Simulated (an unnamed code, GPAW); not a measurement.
# A 7-layer slab of Ag(111): work function by functional and basis, part 2 of 3

How far do functional and basis move the work function of a 7-layer slab of Ag(111)?

GPAW 26.7.0 and the unnamed code; unnamed-code plane waves; slab in vacuum with a dipole correction, relaxation (the session's first sound run).

So far, upper work function (eV): step 2 (relaxing the atoms) 4.52.

### Step 3. The slab's potential

With the geometry fixed, the planar mean of the potential gives the vacuum level on each side.

This step: GPAW, PAW setups; slab in vacuum (GPAW 26.7.0).

File run.py:

```python
import json
import numpy as np
from ase import Atoms
from gpaw import GPAW, PW

slab = Atoms(
    ['Ag', 'Ag', 'Ag', 'Ag', 'Ag', 'Ag', 'Ag'],
    positions=[
        [0.00000, 0.00000, 7.00000],
        [1.44603, 0.83487, 9.36136],
        [2.89207, 1.66974, 11.72273],
        [0.00000, 0.00000, 14.14065],
        [1.44603, 0.83487, 16.55498],
        [2.89207, 1.66974, 18.95950],
        [0.00000, 0.00000, 21.38207]],
    cell=[[2.89207, 0.0, 0.0], [1.44603, 2.5046, 0.0], [0.0, 0.0, 28.16818]],
    pbc=[True, True, False])

slab.calc = GPAW(mode=PW(400), xc='PBE', kpts={'size': (12, 12, 1), 'gamma': True},
                 occupations={'name': 'fermi-dirac', 'width': 0.1}, nbands='160%',
                 convergence={'density': 1e-05}, maxiter=200,
                 poissonsolver={'dipolelayer': 'xy'},
                 symmetry={'tolerance': 1e-3}, txt='slab.txt')
result = {}
energy = slab.get_potential_energy()
fermi = slab.calc.get_fermi_level()
v = slab.calc.get_electrostatic_potential().mean((0, 1)) - fermi
n = slab.calc.get_pseudo_density().mean((0, 1))
L = slab.cell[2, 2]
z = np.arange(len(v)) * L / len(v)
low, high = slab.positions[:, 2].min(), slab.positions[:, 2].max()
below, above = np.interp([low - 4.8, high + 4.8], z, v)
slopes = [np.interp(x, z, np.gradient(v, z)) for x in (low - 4.8, high + 4.8)]
eps = np.array([[slab.calc.get_eigenvalues(k, s) for k in range(len(slab.calc.get_ibz_k_points()))]
                for s in range(slab.calc.get_number_of_spins())]) - fermi
top, bottom = eps[eps < 0].max(), eps[eps > 0].min()
dipole = slab.get_dipole_moment()[2]
print(f'energy {energy:.4f} eV, Fermi level {fermi:.4f} eV, dipole {dipole:.5f} e A')
print(f'potential 4.8 A off the faces, from the Fermi level: lower {below:.4f} eV, upper {above:.4f} eV')
print(f'slope of the potential there: lower {slopes[0]:.5f}, upper {slopes[1]:.5f} eV/A')
print(f'nearest levels on the mesh: {top:.4f} and {bottom:.4f} eV')
print('magnetic moment', round(slab.get_magnetic_moment(), 3))
result.update(energy=energy, fermi=fermi, dipole=dipole, below=below, above=above, slopes=slopes, edges=[top, bottom],
              z=z.tolist(), v=v.tolist(), n=n.tolist(), positions=slab.positions.tolist(),
              forces=slab.get_forces(apply_constraint=False).tolist(), moments=slab.get_magnetic_moments().tolist())
json.dump(result, open('result.json', 'w'))
```

Launch:

```
$ OMP_NUM_THREADS=1 OPENBLAS_NUM_THREADS=1 python run.py
```

Log:

```text
energy -19.0767 eV, Fermi level 2.9630 eV, dipole -0.00127 e A
potential 4.8 A off the faces, from the Fermi level: lower 4.4978 eV, upper 4.5338 eV
slope of the potential there: lower -0.00089, upper 0.00080 eV/A
nearest levels on the mesh: -0.0875 and 0.0378 eV
magnetic moment 0.0
```

This step gave:

| Quantity | Value |
| --- | --- |
| dipole along the normal | -0.001275 e·Å |
| levels nearest the Fermi level on the mesh | -0.08747, 0.03776 eV from the Fermi level |
| upper work function | 4.534 eV |
| lower work function | 4.498 eV |

The electrostatic potential energy of an electron (without an applied field's), less the Fermi level, planar mean oscillates, so the rows of the table below give means over windows of 2.4 Å about each position, cut where the curve ends. Its maxima inside the range that stand out by 2 % of the span (Å: eV): 8.1: 0.742, 10.5: 0.823, 12.9: 1.13, 15.3: 1.11, 17.7: 1.05, 20.1: 1.07. Its minima: 7.0: -20.6, 9.4: -20.8, 11.7: -20.6, 14.2: -20.6, 16.6: -20.6, 19.0: -20.8, 21.4: -20.6.

Table of electrostatic potential energy of an electron (without an applied field's), less the Fermi level, planar mean by z; means over each step:

```
z (Å)  electrostatic potential energy of an electron (without an applied field's), less the Fermi level, planar mean (eV)
 1.20                                                                                                                4.50
 3.60                                                                                                                4.47
 6.00                                                                                                               -3.91
 8.40                                                                                                               -8.35
10.80                                                                                                               -8.30
13.20                                                                                                               -7.82
15.60                                                                                                               -7.83
18.00                                                                                                               -7.94
20.40                                                                                                               -7.76
22.80                                                                                                               0.297
25.20                                                                                                                4.52
27.60                                                                                                                4.53
```

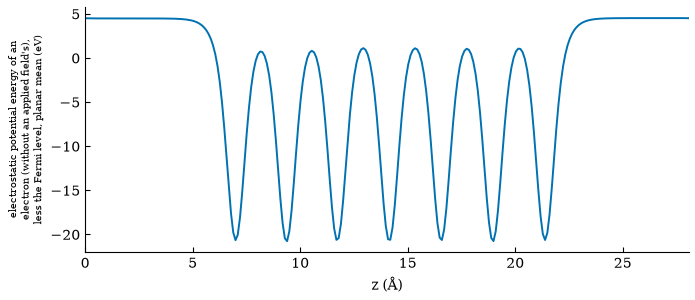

Electrostatic potential energy of an electron (without an applied field's), less the Fermi level, planar mean against z.

The pseudo valence density, planar mean oscillates, so the rows of the table below give means over windows of 2.3 Å about each position, cut where the curve ends. Its maxima inside the range that stand out by 2 % of the span (Å: e/Å³): 7.1: 2.46, 9.4: 2.57, 11.7: 2.56, 14.2: 2.54, 16.5: 2.51, 19.0: 2.56, 21.3: 2.45. Its minima: 8.1: 0.193, 10.6: 0.202, 12.9: 0.178, 15.4: 0.186, 17.7: 0.182, 20.2: 0.179.

The pseudo valence density, planar mean by z; means over each step:

| z (Å) | pseudo valence density, planar mean (e/Å³) |
| --- | --- |
| 1.15 | 2.6e-6 |
| 3.45 | 6.0e-4 |
| 5.75 | 0.404 |
| 8.05 | 0.960 |
| 10.35 | 0.966 |
| 12.65 | 0.933 |
| 14.95 | 0.958 |
| 17.25 | 0.980 |
| 19.55 | 0.986 |
| 21.85 | 0.950 |
| 24.15 | 0.00452 |
| 26.45 | 1.4e-5 |

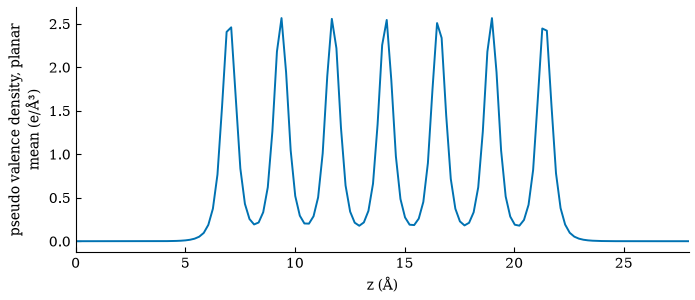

Pseudo valence density, planar mean, plotted against z.

Force by atom:

| atom | x (eV/Å) | y (eV/Å) | z (eV/Å) | size |
| --- | --- | --- | --- | --- |
| Ag1 | 0.000 | 0.000 | -0.167 | 0.167 |
| Ag2 | 0.000 | 0.000 | 0.038 | 0.038 |
| Ag3 | 0.000 | 0.000 | 0.135 | 0.135 |
| Ag4 | 0.000 | 0.000 | -0.005 | 0.005 |
| Ag5 | 0.000 | 0.000 | 0.001 | 0.001 |
| Ag6 | 0.000 | 0.000 | -0.004 | 0.004 |
| Ag7 | 0.000 | 0.000 | 0.006 | 0.006 |

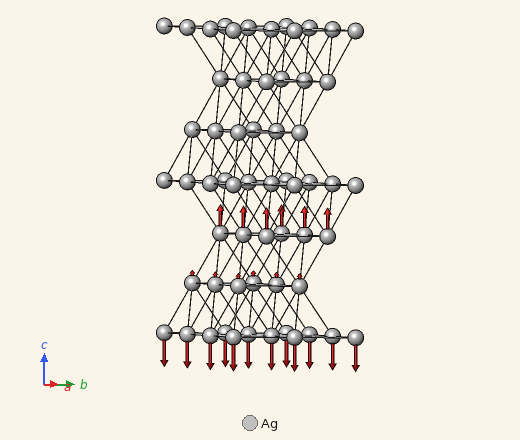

Force as arrows, the longest 0.167 eV/Å. 3×2×1 cells are drawn. Some periodic images of atoms are drawn too.

The potential is flat to 8.9e-4 eV/Å where it is read, so the vacuum is wide enough. The geometry is the other program's minimum; here the largest force on a free atom is 0.0060 eV/Å.

### Step 4. Self-consistent run: xc = "revPBE"

The same geometry under revPBE, to see how far the functional moves the levels against the vacuum.

run.py, as its differences from that of step 3:

```diff
@@ -18,3 +18,3 @@
 
-slab.calc = GPAW(mode=PW(400), xc='PBE', kpts={'size': (12, 12, 1), 'gamma': True},
+slab.calc = GPAW(mode=PW(400), xc='revPBE', kpts={'size': (12, 12, 1), 'gamma': True},
                  occupations={'name': 'fermi-dirac', 'width': 0.1}, nbands='160%',
```

Log:

```text
energy -16.2012 eV, Fermi level 3.0979 eV, dipole -0.00128 e A
potential 4.8 A off the faces, from the Fermi level: lower 4.3227 eV, upper 4.3591 eV
slope of the potential there: lower -0.00093, upper 0.00068 eV/A
nearest levels on the mesh: -0.0841 and 0.0428 eV
magnetic moment 0.0
```

This step gave:

| Quantity | Value |
| --- | --- |
| dipole along the normal | -0.001284 e·Å |
| levels nearest the Fermi level on the mesh | -0.08413, 0.04281 eV from the Fermi level |
| upper work function | 4.359 eV |
| lower work function | 4.323 eV |

The electrostatic potential energy of an electron (without an applied field's), less the Fermi level, planar mean oscillates, so the rows of the table below give means over windows of 2.4 Å about each position, cut where the curve ends. Its maxima inside the range that stand out by 2 % of the span (Å: eV): 8.1: 0.611, 10.5: 0.699, 12.9: 1.00, 15.3: 0.985, 17.7: 0.926, 20.1: 0.933. Its minima: 7.0: -20.7, 9.4: -20.8, 11.7: -20.7, 14.2: -20.7, 16.6: -20.7, 19.0: -20.8, 21.4: -20.7.

Table of electrostatic potential energy of an electron (without an applied field's), less the Fermi level, planar mean by z; means over each step:

```
z (Å)  electrostatic potential energy of an electron (without an applied field's), less the Fermi level, planar mean (eV)
 1.20                                                                                                                4.32
 3.60                                                                                                                4.29
 6.00                                                                                                               -4.04
 8.40                                                                                                               -8.46
10.80                                                                                                               -8.40
13.20                                                                                                               -7.92
15.60                                                                                                               -7.94
18.00                                                                                                               -8.05
20.40                                                                                                               -7.87
22.80                                                                                                               0.147
25.20                                                                                                                4.35
27.60                                                                                                                4.36
```

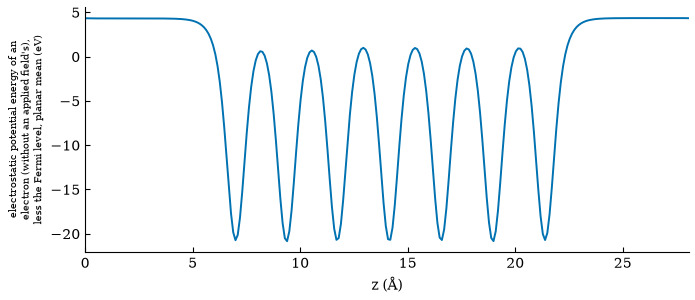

Electrostatic potential energy of an electron (without an applied field's), less the Fermi level, planar mean against z.

The pseudo valence density, planar mean oscillates, so the rows of the table below give means over windows of 2.3 Å about each position, cut where the curve ends. Its maxima inside the range that stand out by 2 % of the span (Å: e/Å³): 7.1: 2.46, 9.4: 2.57, 11.7: 2.56, 14.2: 2.55, 16.5: 2.51, 19.0: 2.57, 21.3: 2.45. Its minima: 8.1: 0.192, 10.6: 0.201, 12.9: 0.177, 15.4: 0.185, 17.7: 0.181, 20.2: 0.178.

The pseudo valence density, planar mean by z; means over each step:

| z (Å) | pseudo valence density, planar mean (e/Å³) |
| --- | --- |
| 1.15 | 2.7e-6 |
| 3.45 | 6.0e-4 |
| 5.75 | 0.404 |
| 8.05 | 0.960 |
| 10.35 | 0.966 |
| 12.65 | 0.933 |
| 14.95 | 0.958 |
| 17.25 | 0.980 |
| 19.55 | 0.986 |
| 21.85 | 0.950 |
| 24.15 | 0.00446 |
| 26.45 | 1.5e-5 |

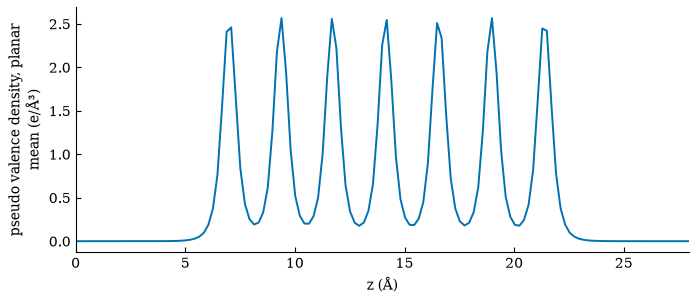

Pseudo valence density, planar mean against z.

Force by atom:

```csv
atom,x (eV/Å),y (eV/Å),z (eV/Å),size
Ag1,0.000,0.000,-0.302,0.302
Ag2,0.000,0.000,0.039,0.039
Ag3,0.000,0.000,0.143,0.143
Ag4,0.000,0.000,-0.005,0.005
Ag5,0.000,0.000,0.000,0.000
Ag6,0.000,0.000,-0.003,0.003
Ag7,0.000,0.000,0.134,0.134
```

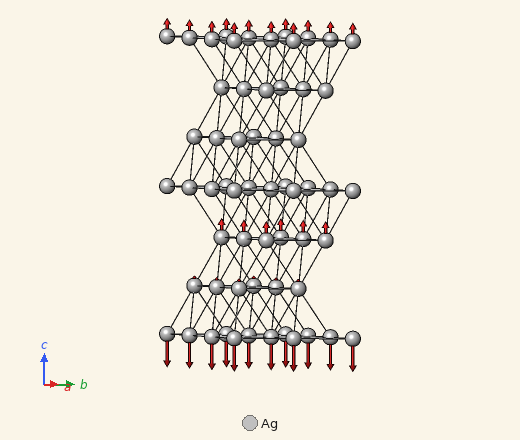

Force as arrows, the longest 0.302 eV/Å. 3×2×1 cells are drawn. Some periodic images of atoms are drawn too.

The upper face's work function is 4.359 eV, against 4.534 eV in the first plane-wave PBE run at this geometry.

### Step 5. Self-consistent run: xc = "vdW-DF2"

The same geometry under vdW-DF2, to see how far the functional moves the levels against the vacuum (the van der Waals functionals take revPBE setups).

run.py, as its differences from that of step 4:

```diff
@@ -18,3 +18,3 @@
 
-slab.calc = GPAW(mode=PW(400), xc='revPBE', kpts={'size': (12, 12, 1), 'gamma': True},
+slab.calc = GPAW(mode=PW(400), xc='vdW-DF2', kpts={'size': (12, 12, 1), 'gamma': True},
                  occupations={'name': 'fermi-dirac', 'width': 0.1}, nbands='160%',
```

Log:

```text
energy -666.6578 eV, Fermi level 2.9729 eV, dipole -0.00112 e A
potential 4.8 A off the faces, from the Fermi level: lower 4.8647 eV, upper 4.8966 eV
slope of the potential there: lower -0.00156, upper 0.00165 eV/A
nearest levels on the mesh: -0.1301 and 0.0678 eV
magnetic moment 0.0
```

Numbers from this step:

| Quantity | Value |
| --- | --- |
| dipole along the normal | -0.001117 e·Å |
| levels nearest the Fermi level on the mesh | -0.1301, 0.06777 eV from the Fermi level |
| upper work function | 4.897 eV |
| lower work function | 4.865 eV |

The upper face's work function is 4.897 eV, against 4.534 eV in the first plane-wave PBE run at this geometry.

### Step 6. Self-consistent run: xc = "RPBE"

The same geometry under RPBE, to see how far the functional moves the levels against the vacuum.

run.py, as its differences from that of step 5:

```diff
@@ -18,3 +18,3 @@
 
-slab.calc = GPAW(mode=PW(400), xc='vdW-DF2', kpts={'size': (12, 12, 1), 'gamma': True},
+slab.calc = GPAW(mode=PW(400), xc='RPBE', kpts={'size': (12, 12, 1), 'gamma': True},
                  occupations={'name': 'fermi-dirac', 'width': 0.1}, nbands='160%',
```

Log:

```text
energy -15.5502 eV, Fermi level 3.1331 eV, dipole -0.00133 e A
potential 4.8 A off the faces, from the Fermi level: lower 4.2985 eV, upper 4.3356 eV
slope of the potential there: lower -0.00095, upper 0.00117 eV/A
nearest levels on the mesh: -0.0821 and 0.0438 eV
magnetic moment 0.0
```

Numbers from this step:

* dipole along the normal: -0.001325 e·Å
* levels nearest the Fermi level on the mesh: -0.08206, 0.04382 eV from the Fermi level
* upper work function: 4.336 eV
* lower work function: 4.299 eV

The upper face's work function is 4.336 eV, against 4.534 eV in the first plane-wave PBE run at this geometry.

### Step 7. Self-consistent run: xc = "LDA"

The same geometry under LDA, to see how far the functional moves the levels against the vacuum.

run.py, as its differences from that of step 6:

```diff
@@ -18,3 +18,3 @@
 
-slab.calc = GPAW(mode=PW(400), xc='RPBE', kpts={'size': (12, 12, 1), 'gamma': True},
+slab.calc = GPAW(mode=PW(400), xc='LDA', kpts={'size': (12, 12, 1), 'gamma': True},
                  occupations={'name': 'fermi-dirac', 'width': 0.1}, nbands='160%',
```

Log:

```text
energy -25.8990 eV, Fermi level 2.5395 eV, dipole -0.00128 e A
potential 4.8 A off the faces, from the Fermi level: lower 4.9182 eV, upper 4.9542 eV
slope of the potential there: lower -0.00058, upper 0.00069 eV/A
nearest levels on the mesh: -0.0946 and 0.0154 eV
magnetic moment 0.0
```

Numbers from this step:

```yaml
dipole_along_the_normal: -0.001280 e·Å
levels_nearest_the_fermi_level_on_the_mesh: -0.09464, 0.01536 eV from the Fermi level
upper_work_function: 4.954 eV
lower_work_function: 4.918 eV
```

The upper face's work function is 4.954 eV, against 4.534 eV in the first plane-wave PBE run at this geometry.

### Step 8. OptPBE vdW: xc = "optPBE-vdW"

The same geometry under optPBE-vdW, to see how far the functional moves the levels against the vacuum (the van der Waals functionals take revPBE setups).

run.py, as its differences from that of step 7:

```diff
@@ -18,3 +18,3 @@
 
-slab.calc = GPAW(mode=PW(400), xc='LDA', kpts={'size': (12, 12, 1), 'gamma': True},
+slab.calc = GPAW(mode=PW(400), xc='optPBE-vdW', kpts={'size': (12, 12, 1), 'gamma': True},
                  occupations={'name': 'fermi-dirac', 'width': 0.1}, nbands='160%',
```

Log:

```text
energy -122.0601 eV, Fermi level 2.9366 eV, dipole -0.00119 e A
potential 4.8 A off the faces, from the Fermi level: lower 4.6717 eV, upper 4.7056 eV
slope of the potential there: lower -0.00127, upper 0.00134 eV/A
nearest levels on the mesh: -0.0177 and 0.0431 eV
magnetic moment 0.0
```

Numbers from this step:

- dipole along the normal: -0.001190 e·Å
- levels nearest the Fermi level on the mesh: -0.01767, 0.04311 eV from the Fermi level
- upper work function: 4.706 eV
- lower work function: 4.672 eV

The electrostatic potential energy of an electron (without an applied field's), less the Fermi level, planar mean oscillates, so the rows of the table below give means over windows of 2.4 Å about each position, cut where the curve ends. Its maxima inside the range that stand out by 2 % of the span (Å: eV): 8.1: 0.590, 10.5: 0.668, 12.9: 0.975, 15.3: 0.959, 17.7: 0.899, 20.1: 0.917. Its minima: 7.0: -20.6, 9.4: -20.7, 11.7: -20.6, 14.2: -20.6, 16.6: -20.6, 19.0: -20.7, 21.4: -20.6.

Electrostatic potential energy of an electron (without an applied field's), less the Fermi level, planar mean against z; means over each step:

```
z (Å)  electrostatic potential energy of an electron (without an applied field's), less the Fermi level, planar mean (eV)
 1.20                                                                                                                4.67
 3.60                                                                                                                4.64
 6.00                                                                                                               -3.87
 8.40                                                                                                               -8.42
10.80                                                                                                               -8.37
13.20                                                                                                               -7.89
15.60                                                                                                               -7.90
18.00                                                                                                               -8.01
20.40                                                                                                               -7.83
22.80                                                                                                               0.359
25.20                                                                                                                4.69
27.60                                                                                                                4.71
```

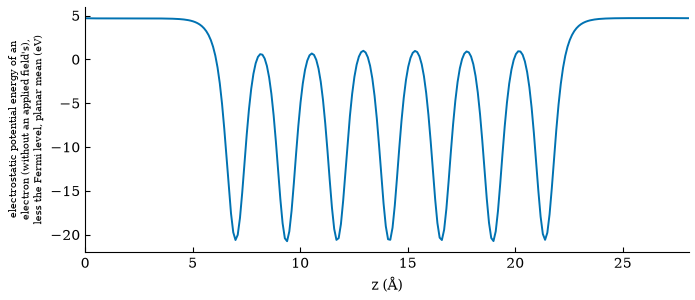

Electrostatic potential energy of an electron (without an applied field's), less the Fermi level, planar mean, plotted against z.

The upper face's work function is 4.706 eV, against 4.534 eV in the first plane-wave PBE run at this geometry.

(Continued in part 3 of 3.)

[Logs are printed without paths, hosts, clocks, repeated set-up lines and the standing remarks that a program may print on its own settings, such as how far it seeks lower states.]

[Hosts, paths, dates, database ids (printed as entryN), source tags and the programs' standing remarks are cut or masked in the printed files.]
